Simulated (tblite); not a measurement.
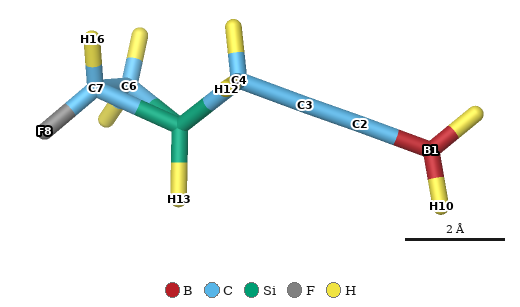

The structure as given in the input (stick view, seen at a tilt; atoms are numbered from 1 in the order of the input).

# Geometry relaxation of C$_{5}$H$_{8}$BFSi (part 1 of 2)

The run: geometry relaxation of C$_{5}$H$_{8}$BFSi, SMILES BC#CC[Si@@H]1C[C@H]1F. Method and program: GFN2-xTB geometry optimisation, gas phase (tblite 0.8.0).

It belongs to a series of runs on one base structure; here: H on C replaced by BH2.

### Input
```
{"job": {"kind": "relax", "xc": "GFN2-xTB", "basis": "xTB"}, "charge": 0, "multiplicity": 1}
B      4.151700     0.602500     0.106100
C      2.635200     0.665800     0.400800
C      1.467300     0.708100     0.671100
C      0.047900     0.779800     0.988600
Si    -0.826700    -0.719500     0.356700
C     -2.185600    -0.607800    -0.896400
C     -2.698100    -0.553800     0.521800
F     -3.338000    -1.634900     1.075900
H      4.712000     1.507000    -0.425200
H      4.744800    -0.359500     0.385800
H     -0.451300     1.682000     0.602700
H     -0.052100     0.793800     2.105800
H     -0.331500    -2.069400     0.700300
H     -2.434100    -1.558900    -1.405000
H     -2.366400     0.307700    -1.485300
H     -3.082800     0.465800     0.819800
```

The first line tells a small driver script what to run in tblite; the rest is the geometry in Å.

Run on 1 CPU thread, shared host.

Launch command:
```bash
OMP_NUM_THREADS=1 python <driver script> task.json out
```

### Output
```
step      E/eV     max force
  0    -607.62551    2.483
  1    -607.71685    4.468
  2    -607.83266    1.122
  3    -607.88222    0.587
  4    -607.92894    0.448
  5    -607.95703    0.431
  6    -607.96886    0.325
  7    -607.97874    0.225
  8    -607.98552    0.287
  9    -607.99167    0.283
 10    -607.99756    0.231
 11    -608.00336    0.166
 12    -608.00790    0.137
 13    -608.01135    0.142
 14    -608.01417    0.157
 15    -608.01654    0.120
 16    -608.01816    0.078
 17    -608.01914    0.077
 18    -608.01996    0.081
 19    -608.02086    0.089
 20    -608.02175    0.087
 21    -608.02249    0.058
 22    -608.02312    0.066
 23    -608.02374    0.077
 24    -608.02436    0.065
 25    -608.02492    0.059
 26    -608.02540    0.049
 27    -608.02593    0.054
 28    -608.02661    0.071
 29    -608.02747    0.079
 30    -608.02838    0.079
 31    -608.02916    0.058
 32    -608.02979    0.056
 33    -608.03039    0.070
 34    -608.03099    0.063
 35    -608.03155    0.056
 36    -608.03200    0.038
 37    -608.03235    0.046
 38    -608.03267    0.045
 39    -608.03304    0.047
 40    -608.03349    0.049
 41    -608.03393    0.042
 42    -608.03425    0.047
 43    -608.03448    0.038
 44    -608.03472    0.044
 45    -608.03501    0.049
 46    -608.03530    0.047
 47    -608.03556    0.044
 48    -608.03579    0.043
 49    -608.03609    0.053
 50    -608.03656    0.065
 51    -608.03716    0.091
 52    -608.03773    0.084
 53    -608.03818    0.060
 54    -608.03856    0.059
 55    -608.03898    0.050
 56    -608.03946    0.072
 57    -608.03995    0.066
 58    -608.04043    0.056
 59    -608.04098    0.067
 60    -608.04161    0.062
 61    -608.04160    0.133
 62    -608.04259    0.065
 63    -608.04295    0.050
 64    -608.04376    0.059
 65    -608.04431    0.077
 66    -608.04534    0.097
 67    -608.04616    0.087
 68    -608.04675    0.040
 69    -608.04691    0.044
 70    -608.04704    0.032
 71    -608.04721    0.043
 72    -608.04745    0.042
 73    -608.04764    0.036
 74    -608.04777    0.034
 75    -608.04787    0.033
 76    -608.04800    0.032
 77    -608.04811    0.030
 78    -608.04819    0.014
 79    -608.04822    0.011
 80    -608.04825    0.016
 81    -608.04829    0.020
 82    -608.04836    0.025
 83    -608.04843    0.021
 84    -608.04847    0.016
 85    -608.04852    0.015
 86    -608.04857    0.020
 87    -608.04864    0.027
 88    -608.04873    0.028
 89    -608.04880    0.020
 90    -608.04886    0.024
 91    -608.04893    0.026
 92    -608.04902    0.021
 93    -608.04910    0.020
 94    -608.04916    0.015
 95    -608.04919    0.011
 96    -608.04921    0.012
 97    -608.04924    0.015
 98    -608.04927    0.014
 99    -608.04930    0.012
100    -608.04933    0.013
101    -608.04936    0.015
102    -608.04940    0.020
103    -608.04946    0.022
104    -608.04954    0.018
105    -608.04959    0.016
106    -608.04962    0.014
107    -608.04964    0.013
108    -608.04966    0.037
109    -608.04969    0.018
110    -608.04976    0.038
111    -608.04989    0.057
112    -608.04999    0.044
113    -608.05009    0.028
114    -608.05015    0.027
115    -608.05019    0.019
116    -608.05022    0.014
117    -608.05024    0.009
```

### Trajectory as extended XYZ (Å, eV, eV/Å), 30 of the 118 frames kept, from step=0 to step=117
```
16
Properties=species:S:1:pos:R:3:forces:R:3 step=0 energy=-607.62551
B     4.1517    0.6025    0.1061   -1.1600   0.3690  -0.0270
C     2.6352    0.6658    0.4008    2.4330  -0.0560  -0.4950
C     1.4673    0.7081    0.6711   -1.5480   0.4620   0.3080
C     0.0479    0.7798    0.9886    0.8640   0.7290   0.9210
Si   -0.8267   -0.7195    0.3567    0.4340  -1.4950   0.4080
C    -2.1856   -0.6078   -0.8964   -0.7810  -0.4950  -1.3780
C    -2.6981   -0.5538    0.5218    0.2860   1.3310   1.0460
F    -3.3380   -1.6349    1.0759   -0.5380   0.4530  -0.4200
H     4.7120    1.5070   -0.4252   -0.3370  -0.2880   0.2130
H     4.7448   -0.3595    0.3858    0.0240  -0.1030   0.0910
H    -0.4513    1.6820    0.6027    0.4440  -0.0740   0.0740
H    -0.0521    0.7938    2.1058    0.1470   0.0860  -0.7400
H    -0.3315   -2.0694    0.7003   -0.0760   0.4780  -0.1920
H    -2.4341   -1.5589   -1.4050    0.0750   0.8760   0.0570
H    -2.3664    0.3077   -1.4853    0.0100  -0.7840   0.1840
H    -3.0828    0.4658    0.8198   -0.2790  -1.4880  -0.0510
16
Properties=species:S:1:pos:R:3:forces:R:3 step=4 energy=-607.92894
B     4.1221    0.6046    0.1030    0.0260  -0.0440  -0.0260
C     2.6582    0.6694    0.3970    0.0610   0.0450  -0.0080
C     1.4792    0.7400    0.6710    0.1140   0.2040   0.0180
C     0.0831    0.7905    1.0011   -0.0540   0.0220   0.0980
Si   -0.8143   -0.7522    0.3677    0.4350  -0.0660   0.0840
C    -2.1995   -0.6185   -0.8997    0.0810  -0.1630  -0.3030
C    -2.6615   -0.5345    0.5494   -0.2850   0.2080   0.2710
F    -3.3750   -1.5940    1.0453   -0.3740   0.0260  -0.1510
H     4.6872    1.4929   -0.4137   -0.1460   0.0320  -0.0050
H     4.7352   -0.3525    0.3893   -0.0680  -0.0300   0.0600
H    -0.4199    1.6815    0.6071    0.2630   0.0070  -0.0030
H    -0.0408    0.8028    2.0917    0.1750   0.0630  -0.1020
H    -0.3233   -2.0697    0.6951    0.1260  -0.0930  -0.0290
H    -2.4474   -1.5360   -1.4213   -0.1350   0.2040   0.0130
H    -2.3693    0.2738   -1.4904   -0.0130  -0.1740  -0.0170
H    -3.1218    0.4110    0.8310   -0.2060  -0.2420   0.0970
16
Properties=species:S:1:pos:R:3:forces:R:3 step=8 energy=-607.98552
B     4.1244    0.5983    0.0985    0.0460   0.0230   0.0130
C     2.6686    0.6778    0.3968    0.0750   0.0130   0.0130
C     1.4952    0.7769    0.6761   -0.0200  -0.0630   0.0070
C     0.0988    0.7942    1.0045    0.0600  -0.0030  -0.0690
Si   -0.7922   -0.7644    0.3750   -0.2610   0.0040   0.1190
C    -2.1822   -0.6285   -0.8962   -0.0940   0.0730   0.1470
C    -2.6672   -0.5338    0.5633   -0.0210  -0.1640  -0.1280
F    -3.4406   -1.5812    1.0109   -0.0370  -0.0480  -0.1350
H     4.6618    1.4991   -0.4160    0.0270   0.0370  -0.0650
H     4.7241   -0.3593    0.4008    0.0100  -0.0350   0.0170
H    -0.3772    1.6901    0.6043   -0.0230   0.0710  -0.0350
H    -0.0103    0.8164    2.0896    0.0650   0.0420   0.0920
H    -0.2952   -2.0889    0.6902    0.0990   0.0300  -0.0350
H    -2.4774   -1.5197   -1.4282   -0.0390  -0.0930   0.0670
H    -2.3689    0.2484   -1.4991    0.0850   0.0690   0.0060
H    -3.1692    0.3836    0.8528    0.0270   0.0430  -0.0160
16
Properties=species:S:1:pos:R:3:forces:R:3 step=12 energy=-608.00790
B     4.1403    0.6021    0.0992   -0.0410   0.0170   0.0080
C     2.6832    0.6857    0.4030   -0.0280   0.0020   0.0310
C     1.5057    0.7727    0.6753   -0.0090  -0.1120  -0.0670
C     0.1063    0.7992    1.0035   -0.0230  -0.0400   0.0340
Si   -0.8231   -0.7696    0.4108    0.0950   0.0670   0.0530
C    -2.1927   -0.6270   -0.8869    0.0400  -0.0420  -0.0570
C    -2.6998   -0.5517    0.5550   -0.0370   0.0680   0.1130
F    -3.4882   -1.6005    0.9639   -0.0670  -0.0070  -0.0730
H     4.6591    1.5096   -0.4340    0.0460  -0.1140   0.0160
H     4.7231   -0.3696    0.4096    0.0190   0.1260  -0.0480
H    -0.3597    1.7043    0.5968    0.0200  -0.1060   0.0490
H     0.0228    0.8344    2.0968   -0.0040   0.0590  -0.0900
H    -0.2590   -2.0843    0.6779   -0.0140   0.1290  -0.0230
H    -2.4977   -1.5252   -1.4075    0.0430   0.0300   0.0010
H    -2.3482    0.2530   -1.4973    0.0050  -0.0160   0.0420
H    -3.1797    0.3760    0.8574   -0.0460  -0.0610   0.0100
16
Properties=species:S:1:pos:R:3:forces:R:3 step=16 energy=-608.01816
B     4.1397    0.6073    0.1005    0.0120  -0.0050  -0.0170
C     2.6867    0.6888    0.4100   -0.0150  -0.0220  -0.0310
C     1.5048    0.7497    0.6645   -0.0280  -0.0170   0.0140
C     0.1101    0.7937    1.0051   -0.0130   0.0080   0.0100
Si   -0.8337   -0.7613    0.4328   -0.0510  -0.0290  -0.0420
C    -2.1887   -0.6280   -0.8795    0.0190   0.0430   0.0480
C    -2.7150   -0.5576    0.5608   -0.0060  -0.0240  -0.0560
F    -3.5217   -1.6085    0.9280   -0.0010   0.0120   0.0130
H     4.6687    1.4966   -0.4422    0.0380   0.0260  -0.0350
H     4.7294   -0.3546    0.4066    0.0580  -0.0200   0.0210
H    -0.3504    1.6959    0.5984   -0.0220   0.0260  -0.0540
H     0.0377    0.8541    2.0931   -0.0010   0.0040   0.0780
H    -0.2419   -2.0610    0.6695    0.0270  -0.0290   0.0310
H    -2.4978   -1.5248   -1.3990    0.0710   0.0200  -0.0160
H    -2.3374    0.2529   -1.4887   -0.0170   0.0050   0.0120
H    -3.1979    0.3658    0.8636   -0.0730   0.0020   0.0230
16
Properties=species:S:1:pos:R:3:forces:R:3 step=20 energy=-608.02175
B     4.1423    0.6077    0.0969   -0.0030  -0.0140  -0.0130
C     2.6842    0.6841    0.4047    0.0060  -0.0260  -0.0370
C     1.5015    0.7372    0.6631    0.0380   0.0240   0.0160
C     0.1066    0.7936    1.0105    0.0190   0.0010   0.0070
Si   -0.8408   -0.7627    0.4389    0.0240   0.0160   0.0820
C    -2.1865   -0.6216   -0.8747   -0.0200   0.0030  -0.0420
C    -2.7258   -0.5594    0.5583   -0.0180   0.0140   0.0510
F    -3.5342   -1.6113    0.9177    0.0020  -0.0330  -0.0010
H     4.6787    1.4943   -0.4511   -0.0420  -0.0250   0.0080
H     4.7430   -0.3497    0.4095   -0.0110   0.0350   0.0110
H    -0.3506    1.6944    0.5897    0.0190  -0.0340   0.0220
H     0.0417    0.8625    2.1019   -0.0190   0.0090  -0.0540
H    -0.2315   -2.0571    0.6734   -0.0120  -0.0010   0.0190
H    -2.4804   -1.5195   -1.4000    0.0300   0.0040  -0.0270
H    -2.3376    0.2572   -1.4839   -0.0110   0.0510  -0.0170
H    -3.2182    0.3592    0.8687    0.0000  -0.0250  -0.0240
16
Properties=species:S:1:pos:R:3:forces:R:3 step=24 energy=-608.02436
B     4.1425    0.6044    0.0905   -0.0010  -0.0070  -0.0050
C     2.6835    0.6736    0.3914   -0.0020  -0.0130   0.0000
C     1.5050    0.7331    0.6660   -0.0090  -0.0020  -0.0090
C     0.1103    0.7926    1.0142    0.0090  -0.0080  -0.0130
Si   -0.8470   -0.7611    0.4561   -0.0300   0.0060  -0.0400
C    -2.1851   -0.6129   -0.8730    0.0460   0.0070   0.0450
C    -2.7344   -0.5625    0.5608    0.0060  -0.0360  -0.0520
F    -3.5414   -1.6198    0.9102    0.0210  -0.0240  -0.0110
H     4.6769    1.4889   -0.4581   -0.0300   0.0250  -0.0290
H     4.7526   -0.3399    0.4158    0.0000  -0.0230   0.0270
H    -0.3472    1.6878    0.5862    0.0100   0.0210  -0.0040
H     0.0400    0.8717    2.1019    0.0080   0.0130   0.0270
H    -0.2277   -2.0541    0.6823   -0.0410   0.0220   0.0170
H    -2.4587   -1.5126   -1.4078   -0.0050   0.0350   0.0020
H    -2.3406    0.2693   -1.4811    0.0110  -0.0250   0.0510
H    -3.2364    0.3505    0.8684    0.0060   0.0090  -0.0060
16
Properties=species:S:1:pos:R:3:forces:R:3 step=28 energy=-608.02661
B     4.1434    0.5994    0.0834   -0.0060   0.0000   0.0070
C     2.6828    0.6603    0.3798   -0.0060  -0.0030   0.0250
C     1.5073    0.7279    0.6656   -0.0110  -0.0320  -0.0190
C     0.1137    0.7925    1.0170   -0.0190   0.0480   0.0260
Si   -0.8542   -0.7562    0.4677    0.0600   0.0190   0.0250
C    -2.1766   -0.6060   -0.8676   -0.0430  -0.0230  -0.0510
C    -2.7434   -0.5708    0.5564    0.0240   0.0250   0.0570
F    -3.5422   -1.6363    0.8984    0.0140   0.0020  -0.0290
H     4.6649    1.4890   -0.4724   -0.0190  -0.0260  -0.0160
H     4.7598   -0.3357    0.4288   -0.0060   0.0210  -0.0030
H    -0.3399    1.6868    0.5827    0.0070   0.0260  -0.0060
H     0.0418    0.8832    2.1048    0.0270  -0.0030  -0.0050
H    -0.2361   -2.0465    0.6957   -0.0210  -0.0310   0.0210
H    -2.4411   -1.4987   -1.4151   -0.0140  -0.0310  -0.0280
H    -2.3388    0.2785   -1.4661    0.0240   0.0510  -0.0020
H    -3.2490    0.3414    0.8644   -0.0100  -0.0440  -0.0040
16
Properties=species:S:1:pos:R:3:forces:R:3 step=32 energy=-608.02979
B     4.1404    0.5916    0.0751   -0.0270   0.0040   0.0130
C     2.6796    0.6393    0.3704   -0.0080   0.0030   0.0200
C     1.5057    0.7133    0.6602   -0.0080   0.0210   0.0260
C     0.1165    0.8031    1.0245    0.0000  -0.0150  -0.0300
Si   -0.8547   -0.7451    0.4839   -0.0360  -0.0350  -0.0240
C    -2.1691   -0.5992   -0.8648    0.0370   0.0270   0.0030
C    -2.7455   -0.5817    0.5569   -0.0170  -0.0120  -0.0480
F    -3.5364   -1.6598    0.8737    0.0250  -0.0330   0.0220
H     4.6401    1.4818   -0.4995    0.0090  -0.0460  -0.0180
H     4.7691   -0.3239    0.4481    0.0150   0.0260  -0.0170
H    -0.3268    1.6957    0.5766   -0.0050   0.0290   0.0280
H     0.0526    0.9013    2.1114    0.0190   0.0170  -0.0090
H    -0.2576   -2.0432    0.7232    0.0060  -0.0220   0.0200
H    -2.4204   -1.4831   -1.4341   -0.0170   0.0150   0.0110
H    -2.3288    0.3013   -1.4413    0.0240   0.0030  -0.0250
H    -3.2724    0.3178    0.8595   -0.0170   0.0170   0.0280
16
Properties=species:S:1:pos:R:3:forces:R:3 step=36 energy=-608.03200
B     4.1338    0.5871    0.0728    0.0250  -0.0090  -0.0080
C     2.6750    0.6269    0.3707    0.0050   0.0160   0.0180
C     1.5023    0.7081    0.6615   -0.0010   0.0240  -0.0110
C     0.1149    0.8081    1.0248   -0.0180  -0.0060   0.0170
Si   -0.8588   -0.7445    0.4915    0.0120   0.0120   0.0250
C    -2.1606   -0.5905   -0.8663   -0.0300  -0.0050   0.0060
C    -2.7507   -0.5879    0.5503    0.0010   0.0200   0.0210
F    -3.5236   -1.6818    0.8623    0.0230   0.0130  -0.0230
H     4.6262    1.4659   -0.5227    0.0020  -0.0020  -0.0350
H     4.7789   -0.3105    0.4566    0.0120  -0.0170   0.0110
H    -0.3204    1.7072    0.5798   -0.0150  -0.0280   0.0080
H     0.0631    0.9153    2.1118   -0.0290  -0.0170  -0.0040
H    -0.2716   -2.0464    0.7464    0.0010   0.0210   0.0030
H    -2.4111   -1.4692   -1.4445   -0.0060   0.0330  -0.0050
H    -2.3152    0.3181   -1.4325    0.0210  -0.0240  -0.0210
H    -3.2898    0.3032    0.8614   -0.0030  -0.0320  -0.0040
16
Properties=species:S:1:pos:R:3:forces:R:3 step=40 energy=-608.03349
B     4.1336    0.5811    0.0679   -0.0100   0.0040  -0.0040
C     2.6745    0.6205    0.3743    0.0210   0.0160   0.0040
C     1.5006    0.7090    0.6599    0.0190   0.0040   0.0140
C     0.1136    0.8106    1.0288    0.0370   0.0150  -0.0010
Si   -0.8628   -0.7405    0.5042   -0.0030   0.0040  -0.0310
C    -2.1564   -0.5823   -0.8631    0.0450   0.0090  -0.0080
C    -2.7544   -0.5912    0.5491    0.0040  -0.0120  -0.0110
F    -3.5118   -1.6992    0.8442   -0.0140  -0.0270   0.0020
H     4.6148    1.4506   -0.5524   -0.0070  -0.0240  -0.0190
H     4.7905   -0.3023    0.4675   -0.0150   0.0030   0.0040
H    -0.3198    1.7089    0.5829   -0.0380  -0.0030  -0.0160
H     0.0641    0.9238    2.1142   -0.0170  -0.0230   0.0340
H    -0.2808   -2.0420    0.7668    0.0110   0.0010   0.0060
H    -2.4040   -1.4508   -1.4552   -0.0120  -0.0380   0.0040
H    -2.2989    0.3274   -1.4292   -0.0010   0.0310   0.0100
H    -3.3103    0.2853    0.8636   -0.0220   0.0430   0.0100
16
Properties=species:S:1:pos:R:3:forces:R:3 step=44 energy=-608.03472
B     4.1335    0.5788    0.0661   -0.0010  -0.0010  -0.0030
C     2.6776    0.6262    0.3830   -0.0160   0.0120   0.0000
C     1.5025    0.7171    0.6637   -0.0040   0.0120   0.0300
C     0.1148    0.8135    1.0312   -0.0210  -0.0130   0.0080
Si   -0.8604   -0.7389    0.5016    0.0140  -0.0010   0.0020
C    -2.1516   -0.5794   -0.8659   -0.0260  -0.0090  -0.0050
C    -2.7532   -0.5895    0.5471    0.0020   0.0090  -0.0050
F    -3.5005   -1.7072    0.8396   -0.0010   0.0320  -0.0130
H     4.6099    1.4369   -0.5724    0.0030  -0.0160  -0.0230
H     4.7916   -0.3012    0.4716   -0.0150   0.0050   0.0070
H    -0.3308    1.7072    0.5855    0.0170  -0.0110   0.0120
H     0.0575    0.9175    2.1185    0.0070  -0.0010  -0.0180
H    -0.2834   -2.0406    0.7762    0.0100   0.0060  -0.0030
H    -2.4089   -1.4475   -1.4569    0.0190   0.0050   0.0120
H    -2.2885    0.3328   -1.4311   -0.0080   0.0000   0.0260
H    -3.3176    0.2833    0.8656    0.0190  -0.0300  -0.0260
16
Properties=species:S:1:pos:R:3:forces:R:3 step=48 energy=-608.03579
B     4.1304    0.5742    0.0591   -0.0120   0.0060  -0.0040
C     2.6767    0.6269    0.3860   -0.0010   0.0140   0.0070
C     1.5037    0.7207    0.6745   -0.0140  -0.0130  -0.0140
C     0.1149    0.8149    1.0379   -0.0010   0.0040   0.0090
Si   -0.8611   -0.7352    0.5086   -0.0060  -0.0120   0.0080
C    -2.1453   -0.5721   -0.8650    0.0210   0.0060   0.0080
C    -2.7559   -0.5938    0.5418    0.0100  -0.0180   0.0200
F    -3.4952   -1.7199    0.8181   -0.0130  -0.0200   0.0100
H     4.5984    1.4119   -0.6121    0.0020  -0.0150  -0.0200
H     4.7946   -0.2905    0.4860   -0.0120   0.0010   0.0100
H    -0.3316    1.7050    0.5881    0.0140   0.0220   0.0080
H     0.0576    0.9218    2.1236   -0.0130   0.0040   0.0250
H    -0.2852   -2.0338    0.7954    0.0130  -0.0160  -0.0090
H    -2.3966   -1.4363   -1.4627    0.0080   0.0090  -0.0260
H    -2.2772    0.3486   -1.4162   -0.0160  -0.0070  -0.0210
H    -3.3358    0.2665    0.8607    0.0200   0.0360  -0.0110
16
Properties=species:S:1:pos:R:3:forces:R:3 step=52 energy=-608.03773
B     4.1208    0.5724    0.0497   -0.0020  -0.0060  -0.0030
C     2.6726    0.6458    0.3988    0.0150   0.0010  -0.0190
C     1.4997    0.7289    0.6912    0.0110  -0.0230  -0.0130
C     0.1099    0.8156    1.0515    0.0260   0.0250   0.0100
Si   -0.8561   -0.7377    0.5128   -0.0040   0.0150   0.0040
C    -2.1346   -0.5654   -0.8655    0.0170  -0.0070   0.0030
C    -2.7503   -0.6001    0.5411   -0.0210  -0.0050  -0.0810
F    -3.4890   -1.7309    0.8018   -0.0070   0.0160   0.0270
H     4.5885    1.3668   -0.6738   -0.0300  -0.0190   0.0030
H     4.7843   -0.2789    0.5061   -0.0150   0.0140   0.0100
H    -0.3318    1.7076    0.6011   -0.0260   0.0140   0.0100
H     0.0463    0.9188    2.1370   -0.0120   0.0050   0.0280
H    -0.2770   -2.0334    0.8097    0.0040  -0.0050  -0.0230
H    -2.3815   -1.4227   -1.4754    0.0120   0.0050  -0.0060
H    -2.2724    0.3606   -1.4084    0.0140  -0.0270  -0.0010
H    -3.3368    0.2615    0.8458    0.0170  -0.0040   0.0490
16
Properties=species:S:1:pos:R:3:forces:R:3 step=56 energy=-608.03946
B     4.1120    0.5672    0.0389    0.0010  -0.0080  -0.0090
C     2.6695    0.6555    0.4018   -0.0310  -0.0200  -0.0170
C     1.4979    0.7285    0.7026   -0.0120   0.0300   0.0180
C     0.1098    0.8218    1.0671   -0.0370  -0.0140   0.0090
Si   -0.8547   -0.7339    0.5239   -0.0050   0.0060  -0.0010
C    -2.1200   -0.5595   -0.8670   -0.0090  -0.0100  -0.0250
C    -2.7519   -0.6078    0.5284    0.0200   0.0130   0.0680
F    -3.4852   -1.7422    0.7872   -0.0050   0.0080  -0.0130
H     4.5687    1.3220   -0.7314   -0.0170  -0.0070  -0.0010
H     4.7771   -0.2617    0.5299    0.0170   0.0030   0.0160
H    -0.3341    1.7127    0.6148    0.0000  -0.0050   0.0170
H     0.0378    0.9234    2.1533    0.0280   0.0050  -0.0090
H    -0.2737   -2.0305    0.8213   -0.0100   0.0270  -0.0350
H    -2.3588   -1.4072   -1.4922    0.0180  -0.0310  -0.0030
H    -2.2617    0.3713   -1.3987    0.0300   0.0110  -0.0240
H    -3.3402    0.2491    0.8439    0.0120  -0.0070   0.0080
```

The GFN2-xTB geometry optimisation behind this (16 atoms in its input) took 0.81 s (wall time) on one thread of Arm Neoverse V1, with a peak memory of 0.18 GiB. The machine was shared with other jobs, which can slow a run.
